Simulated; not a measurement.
## Run report: COS, geometry relaxation

COS, SMILES O=C=S, computed with wB97X-V/def2-SVP, RKS.

The geometry comes from this level: PBE0-D4/def2-TZVP. Figures and captions count atoms from 1; the log counts them from 0 in places.

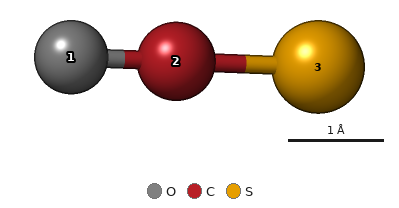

*The starting structure (ball-and-stick view, seen at a tilt; atoms are numbered from 1 in the order of the input).*

Bond lengths as drawn: C–O 1.15 Å and C–S 1.56 Å.

## Input
```yaml
crystal:
  periodic: [false, false, false]
  atoms:
    - {symbol: O, position_ang: [0.921990, 0.684410, 0.582150]}
    - {symbol: C, position_ang: [0.096740, 0.071800, 0.061080]}
    - {symbol: S, position_ang: [-1.018720, -0.756210, -0.643230]}
basis:
  gaussian:
    orbitals: def2-SVP
hamiltonian:
  xc: {name: wB97X-V}
relax: {}
```

Run as:
```bash
dft run run.yaml --threads 1 --pin off --max-ram 3480MiB --events-out events.jsonl --progress --plain --runs-dir runs
```

## What the program printed
```
The last accepted step is kept in runs//last_step.txt (removed where the run ends without a failure and the disk answers)
Functional definition: wB97X-V
  name "wB97X-V"
  parameter omega = 0.3/bohr
  parameter cx = 0.167
  parameter cx1 = 0.603
  parameter cx2 = 1.194
  parameter css0 = 0.556
  parameter css1 = -0.257
  parameter cos0 = 1.219
  parameter cos1 = -1.850
  parameter b = 6.0
  parameter c = 0.01
  exchange = spin_sum(e_x_unif_sr(omega)*poly(b97_u_x, 1 - cx, cx1, cx2)) + cx*exact_x_sr(omega) + exact_x_lr(omega)
  correlation = spin_sum(e_c_pw_same_spin*poly(b97_u_same, css0, css1))
      + integral(e_c_pw_opposite_spin*poly(b97_u_opposite, cos0, cos1)) + vv10(b, c)
473 factors; integrals over basis functions are off by at most 1.4e-4 eV
127 factors; integrals over basis functions are off by at most 1.3e-6 eV
mean field evaluation 1: about -13909.1588 eV, gradient 3.3e1 eV
mean field evaluation 2: about -13906.6547 eV, gradient 5.2e1 eV
mean field evaluation 4: about -13911.1557 eV, gradient 1.5e0 eV
mean field evaluation 8: about -13911.1615 eV, gradient 7.6e-3 eV
mean field -13911.16153523 eV, -511.2257570958 hartree, gradient 4.2e-5 eV, S^2 0.000000; 0 other end points of the search recorded, 0 dependent functions left out
the calculation of the forces begins
reference -13911.16153446 eV, -511.2257570673 hartree; 15, 15 occupied and 31, 31 virtual orbitals, 473 factors
relax step   1: F+E_penalty+E_count = -13911.16153523 eV  Δ(F+E_penalty+E_count) = +0.000e0 eV  max|allowed force component| = 3.158e-1 eV/Å  Δτ_max = 0.0000 Å  (25 SCF iters, accepted)
these checks for a lower state are left out or cut short: starts, cluster_reference, orbital_swaps, neighbouring_geometries, increment
473 factors; integrals over basis functions are off by at most 1.4e-4 eV
127 factors; integrals over basis functions are off by at most 1.3e-6 eV
mean field evaluation 16: about -13911.1635 eV, gradient 4.1e-4 eV
mean field -13911.16370019 eV, -511.2258366565 hartree, gradient 2.4e-5 eV, S^2 0.000000; 0 other end points of the search recorded, 0 dependent functions left out
the calculation of the forces begins
reference -13911.16369941 eV, -511.2258366280 hartree; 15, 15 occupied and 31, 31 virtual orbitals, 473 factors
relax step   2: F+E_penalty+E_count = -13911.16370019 eV  Δ(F+E_penalty+E_count) = -2.165e-3 eV  max|allowed force component| = 1.415e-1 eV/Å  Δτ_max = 0.0042 Å  (28 SCF iters, accepted)
these checks for a lower state are left out or cut short: starts, cluster_reference, orbital_swaps, neighbouring_geometries, increment
473 factors; integrals over basis functions are off by at most 1.4e-4 eV
127 factors; integrals over basis functions are off by at most 1.3e-6 eV
mean field -13911.16402801 eV, -511.2258487037 hartree, gradient 1.3e-5 eV, S^2 0.000000; 0 other end points of the search recorded, 0 dependent functions left out
the calculation of the forces begins
reference -13911.16402723 eV, -511.2258486751 hartree; 15, 15 occupied and 31, 31 virtual orbitals, 473 factors
relax step   3: F+E_penalty+E_count = -13911.16402801 eV  Δ(F+E_penalty+E_count) = -3.278e-4 eV  max|allowed force component| = 3.306e-2 eV/Å  Δτ_max = 0.0021 Å  (25 SCF iters, accepted)
these checks for a lower state are left out or cut short: starts, cluster_reference, orbital_swaps, neighbouring_geometries, increment
473 factors; integrals over basis functions are off by at most 1.4e-4 eV
127 factors; integrals over basis functions are off by at most 1.3e-6 eV
mean field evaluation 32: about -13911.1640 eV, gradient 3.1e-5 eV
mean field -13911.16403627 eV, -511.2258490074 hartree, gradient 3.1e-5 eV, S^2 0.000000; 0 other end points of the search recorded, 0 dependent functions left out
the calculation of the forces begins
reference -13911.16403550 eV, -511.2258489789 hartree; 15, 15 occupied and 31, 31 virtual orbitals, 473 factors
relax step   4: F+E_penalty+E_count = -13911.16403627 eV  Δ(F+E_penalty+E_count) = -8.266e-6 eV  max|allowed force component| = 9.847e-4 eV/Å  Δτ_max = 0.0002 Å  (20 SCF iters, accepted)
```

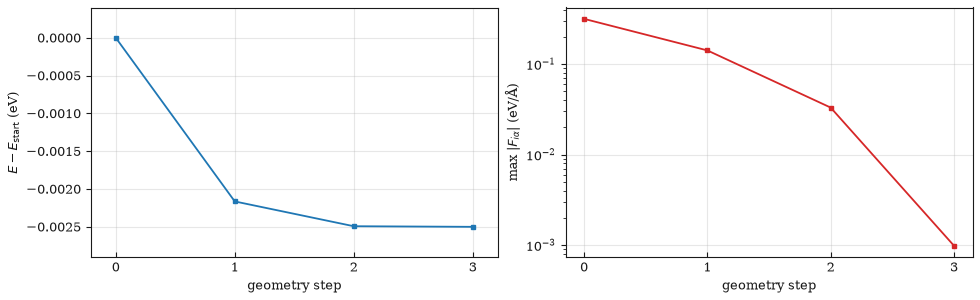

*Progress of the relaxation, step by step (the first geometry is step 0 here and step 1 in the log).*

Over 3 geometry steps the energy falls by 0.003 eV. Largest force component: 0.32 eV/Å at the start, 0.00098 eV/Å at the end. S3 moves most after the best rigid fit: 0.007 Å. By element the largest moves are S 0.007 Å, O 0.005 Å, C 0.002 Å. Distances before and after: C2–S3 1.558 → 1.566 Å. (Atoms are counted from 1 in the order of the input.)

```
473 factors; integrals over basis functions are off by at most 1.4e-4 eV
127 factors; integrals over basis functions are off by at most 1.3e-6 eV
mean field -13911.16403627 eV, -511.2258490074 hartree, gradient 3.1e-5 eV, S^2 0.000000; 1 other end points of the search recorded, 0 dependent functions left out
the calculation of the forces begins
reference -13911.16403550 eV, -511.2258489789 hartree; 15, 15 occupied and 31, 31 virtual orbitals, 473 factors
Total energy: -13911.16403550 eV, -511.2258489789 hartree
Atom 0 at     0.925525     0.687032     0.584382 Å, force    -0.000945    -0.000739    -0.000598 eV/Å
Atom 1 at     0.097860     0.072636     0.061787 Å, force     0.000985     0.000797     0.000624 eV/Å
Atom 2 at    -1.023375    -0.759667    -0.646169 Å, force    -0.000040    -0.000058    -0.000026 eV/Å
Dipole moment:    -0.061078    -0.045341    -0.038565 e Å
```

## Trajectory as extended XYZ (Å, eV, eV/Å), 4 frames, from step=1 to step=4
```
3
Properties=species:S:1:pos:R:3:forces:R:3 step=1 energy=-13911.16153
O     0.9220    0.6844    0.5821    0.3149   0.2337   0.1988
C     0.0967    0.0718    0.0611    0.0009   0.0008   0.0006
S    -1.0187   -0.7562   -0.6432   -0.3158  -0.2345  -0.1994
3
Properties=species:S:1:pos:R:3:forces:R:3 step=2 energy=-13911.16370
O     0.9248    0.6865    0.5839   -0.0103  -0.0077  -0.0065
C     0.0969    0.0719    0.0612    0.1415   0.1051   0.0894
S    -1.0217   -0.7584   -0.6451   -0.1312  -0.0974  -0.0828
3
Properties=species:S:1:pos:R:3:forces:R:3 step=3 energy=-13911.16403
O     0.9255    0.6870    0.5844   -0.0170  -0.0127  -0.0108
C     0.0977    0.0725    0.0617    0.0331   0.0246   0.0209
S    -1.0232   -0.7595   -0.6461   -0.0160  -0.0119  -0.0101
3
Properties=species:S:1:pos:R:3:forces:R:3 step=4 energy=-13911.16404
O     0.9255    0.6870    0.5844   -0.0009  -0.0007  -0.0006
C     0.0979    0.0726    0.0618    0.0010   0.0008   0.0006
S    -1.0234   -0.7597   -0.6462    0.0000  -0.0001   0.0000
```

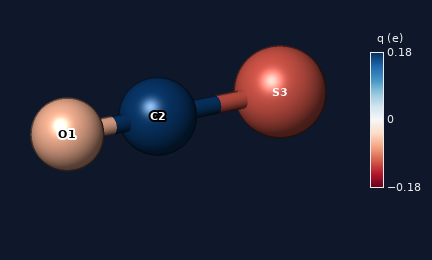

*Mulliken charges, as the colour of each atom (ball-and-stick view, seen at an oblique angle; atoms are numbered from 1 in the order of the input).*

By element: O −0.06, C +0.18 and S −0.11 e.

## Summary

```csv
quantity,value
outcome,converged
total energy,−511.225849 hartree
basis functions,46
largest force,0.001 eV/Å
SCF solution under orbital rotations,stable
dipole moment,0.41 D
hardware,"1 thread of Arm Neoverse V2, 24 GiB of memory available, shared host"
wall time,11 s
peak memory,0.12 GiB
```
